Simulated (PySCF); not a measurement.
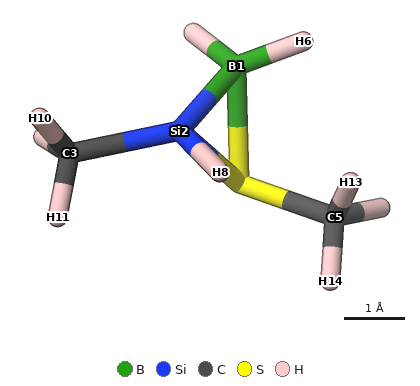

**Figure 1.** The structure as given in the input (stick view, seen at a tilt; atoms are numbered from 1 in the order of the input).

## C2H9BSSi: spin–spin coupling calculation

System: C2H9BSSi.
Method: B3LYP/6-31G* indirect spin-spin coupling, non-relativistic, gas phase (PySCF 2.14.0).

The geometry comes from this level: PBE0-D3(BJ)/def2-SVP. Figures and captions count atoms from 1; the log counts them from 0 in places.

Input file
```
{"job": {"kind": "j", "xc": "B3LYP", "basis": "6-31G*"}, "charge": 0, "multiplicity": 1}
B     -0.762342     1.395250    -0.078465
Si    -0.559425    -0.188572     1.059145
C     -1.658345    -1.705960     1.013382
S      0.509347     0.066263    -0.926553
C      2.141322     0.656972    -0.394510
H     -0.186184     2.428381     0.173449
H     -1.767168     1.409152    -0.755027
H      0.551247    -0.373762     2.044746
H     -2.299117    -1.688325     0.119669
H     -2.316654    -1.704453     1.897650
H     -1.074614    -2.638057     1.022127
H      2.497667     1.377273    -1.143176
H      2.074429     1.155232     0.581574
H      2.831819    -0.194754    -0.336924
```

The first line tells a small driver script what to run in PySCF; the rest is the geometry in Å.

Machine: 1 CPU thread, shared host.

Run as:
```bash
OMP_NUM_THREADS=1 python <driver script> task.json out
```

Log
```
coarse grid: 12088 points
cycle   1  E = -794.1700821370  dE =  1.953e-01  |g| = 4.397e-01  |ddm| = 3.253e+00
cycle   2  E = -794.1552980689  dE =  1.478e-02  |g| = 4.877e-01  |ddm| = 1.081e+00
cycle   3  E = -794.2309982492  dE = -7.570e-02  |g| = 2.996e-02  |ddm| = 5.923e-01
cycle   4  E = -794.2312703740  dE = -2.721e-04  |g| = 1.060e-02  |ddm| = 5.589e-02
cycle   5  E = -794.2312954442  dE = -2.507e-05  |g| = 5.414e-03  |ddm| = 1.811e-02
cycle   6  E = -794.2313039551  dE = -8.511e-06  |g| = 5.883e-04  |ddm| = 6.557e-03
final grid: 105648 points
cycle   7  E = -794.1678905229  dE = -8.707e-06  |g| = 5.243e-03  |ddm| = 1.419e-02
cycle   8  E = -794.1678859047  dE =  4.618e-06  |g| = 6.749e-03  |ddm| = 1.065e-02
cycle   9  E = -794.1678979984  dE = -1.209e-05  |g| = 4.157e-04  |ddm| = 5.953e-03
cycle  10  E = -794.1678980562  dE = -5.783e-08  |g| = 1.014e-04  |ddm| = 7.443e-04
cycle  11  E = -794.1678980595  dE = -3.268e-09  |g| = 2.534e-05  |ddm| = 1.608e-04
cycle  12  E = -794.1678980597  dE = -1.851e-10  |g| = 7.585e-06  |ddm| = 3.523e-05
```

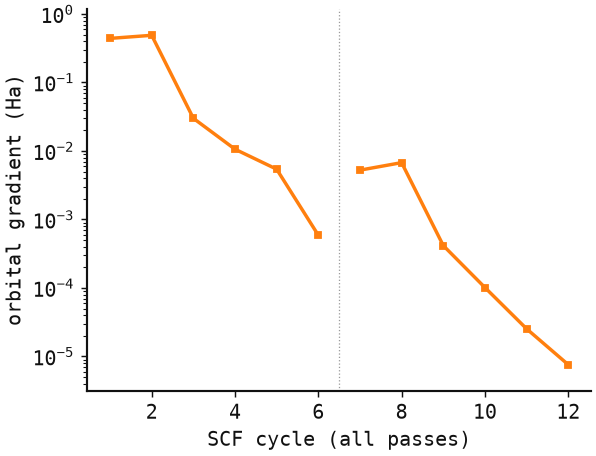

**Figure 2.** Convergence of the self-consistent field: orbital gradient against the SCF cycle. The dotted line marks the change from a coarse to the final integration grid. The first 6 cycles use a coarse grid, the final grid takes over at cycle 7, and the field converges after 12 cycles in all.

```
converged SCF energy = -794.1678980597

Indirect spin-spin couplings (Hz)
  i      j    bonds     total        FC       PSO       DSO        SD
  0 B    1 Si   1    -82.477   -84.324     1.521    -0.114     0.439
  0 B    2 C    2      4.236     4.361    -0.062    -0.061    -0.002
  0 B    3 S    2     -4.322    -5.124     0.224     0.042     0.536
  0 B    4 C    3     -0.818    -0.795    -0.002    -0.007    -0.013
  0 B    5 H    1    163.683   163.160    -0.694     0.884     0.334
  0 B    6 H    1    156.945   156.368    -0.627     0.881     0.323
  0 B    7 H    2      9.916    10.385     0.013    -0.428    -0.054
  0 B    8 H    3     -0.010     0.033    -0.029     0.014    -0.029
  0 B    9 H    3     -0.430    -0.237     0.085    -0.291     0.013
  0 B   10 H    3      4.983     5.321     0.132    -0.447    -0.024
  0 B   12 H    4      1.542     1.390    -0.070     0.241    -0.019
  0 B   13 H    4      3.500     3.780     0.222    -0.498    -0.004
  1 Si   2 C    1    -45.013   -45.970     2.112    -0.077    -1.079
  1 Si   3 S    1      6.740     8.830    -0.883    -0.016    -1.191
  1 Si   4 C    2      0.122    -0.016     0.088     0.004     0.046
  1 Si   5 H    2     -0.696    -0.782     0.045     0.054    -0.012
  1 Si   6 H    2     -0.843    -1.007     0.067     0.024     0.072
  1 Si   7 H    1   -167.609  -168.301     1.322    -0.340    -0.290
  1 Si   8 H    2      5.441     5.075     0.409     0.087    -0.130
  1 Si   9 H    2     -0.219    -0.148     0.096     0.089    -0.257
  1 Si  10 H    2      9.580     9.066     0.495     0.106    -0.087
  1 Si  11 H    3     -2.548    -2.706    -0.154     0.256     0.055
  1 Si  12 H    3     -0.816    -0.669    -0.080    -0.153     0.086
  1 Si  13 H    3      0.052    -0.061    -0.038     0.094     0.058
  2 C    3 S    2      0.706     0.576     0.134    -0.004         -
  2 C    4 C    3      0.470     0.539    -0.008    -0.060         -
  2 C    5 H    3      3.516     3.736     0.095    -0.315         -
  2 C    6 H    3      0.588     0.596     0.010    -0.019         -
  2 C    7 H    2      9.692     9.927    -0.017    -0.218         -
  2 C    8 H    1    142.764   140.778     1.313     0.673         -
  2 C    9 H    1    135.986   133.874     1.458     0.654         -
  2 C   10 H    1    141.770   139.786     1.324     0.660         -
  2 C   11 H    4      0.688     0.871     0.111    -0.295         -
  2 C   12 H    4     -0.228    -0.063     0.053    -0.218         -
  3 S    4 C    1     -8.661   -10.003     1.308     0.034         -
  3 S    5 H    3     -0.286    -0.474     0.193    -0.006         -
  3 S    6 H    3      6.291     6.022     0.262     0.007         -
  3 S    7 H    2      0.328     0.159     0.200    -0.031         -
  3 S    8 H    3      0.493     0.283     0.197     0.014         -
  3 S    9 H    3      3.086     3.134     0.047    -0.096         -
  3 S   10 H    3      0.513     0.511     0.014    -0.011         -
  3 S   11 H    2      2.916     2.744     0.209    -0.037         -
  3 S   12 H    2     -0.088    -0.437     0.390    -0.041         -
  3 S   13 H    2      2.278     2.127     0.192    -0.040         -
  4 C    5 H    4      8.703     8.581    -0.025     0.146         -
  4 C    6 H    4      6.908     7.100     0.123    -0.316         -
  4 C    7 H    3      4.113     3.971    -0.045     0.187         -
  4 C    8 H    4     -0.224    -0.050     0.085    -0.259         -
  4 C   10 H    4     -0.235    -0.135     0.035    -0.136         -
  4 C   11 H    1    153.204   151.831     0.661     0.712         -
  4 C   12 H    1    155.580   154.229     0.587     0.764         -
  4 C   13 H    1    152.205   150.808     0.681     0.716         -
  5 H    6 H    2    -11.085   -10.519     0.678    -1.244         -
  5 H    7 H    3     -0.531    -0.191     0.073    -0.413         -
  5 H    8 H    4     -0.586    -0.037     0.392    -0.941         -
  5 H    9 H    4     -0.973    -0.379     0.383    -0.977         -
  5 H   10 H    4      0.424     1.212     0.524    -1.311         -
  5 H   11 H    5      0.432     0.220    -0.198     0.410         -
  5 H   12 H    5      0.531    -0.284    -0.747     1.562         -
  5 H   13 H    5     -0.435     0.116     0.654    -1.206         -
  6 H    7 H    3      6.828     8.206     0.548    -1.926         -
  6 H    8 H    4      0.513     0.093    -0.418     0.839         -
  6 H    9 H    4      0.232     0.489     0.212    -0.469         -
  6 H   10 H    4     -1.132    -0.599     0.461    -0.995         -
  6 H   11 H    5     -1.025    -0.534     0.341    -0.832         -
  6 H   12 H    5     -0.959    -0.439     0.451    -0.970         -
  6 H   13 H    5      1.103     1.980     0.690    -1.568         -
  7 H    8 H    3      9.132    10.585     0.749    -2.202         -
  7 H    9 H    3     -1.327    -0.808     0.193    -0.712         -
  7 H   10 H    3      1.148     1.278    -0.074    -0.056         -
  7 H   12 H    4      1.066    -0.066    -0.791     1.923         -
  7 H   13 H    4      0.438     0.097    -0.178     0.520         -
  8 H    9 H    2    -17.179   -16.456     1.579    -2.301         -
  8 H   10 H    2    -14.870   -14.092     1.619    -2.396         -
  8 H   11 H    5     -0.664    -0.059     0.401    -1.006         -
  8 H   12 H    5     -0.627     0.018     0.360    -1.006         -
  8 H   13 H    5     -0.498    -0.009     0.283    -0.772         -
  9 H   10 H    2    -16.553   -15.815     1.640    -2.379         -
  9 H   11 H    5      0.530     1.156     0.493    -1.118         -
  9 H   12 H    5     -0.381     0.146     0.278    -0.804         -
  9 H   13 H    5     -0.503    -0.007     0.352    -0.848         -
 10 H   11 H    5     -0.369     0.183     0.400    -0.953         -
 11 H   12 H    2    -15.029   -14.249     1.436    -2.216         -
 11 H   13 H    2    -13.553   -12.689     1.553    -2.417         -
 12 H   13 H    2    -13.980   -13.168     1.471    -2.283         -
```

Key numbers

- outcome: converged
- total energy: −794.167898 hartree
- HOMO: −6.38 eV
- LUMO: −0.37 eV
- dipole moment: 2.43 D
- wall time: 14 s
- peak memory: 0.56 GiB

Hardware: one thread of Arm Neoverse V1. The machine was shared with other jobs.
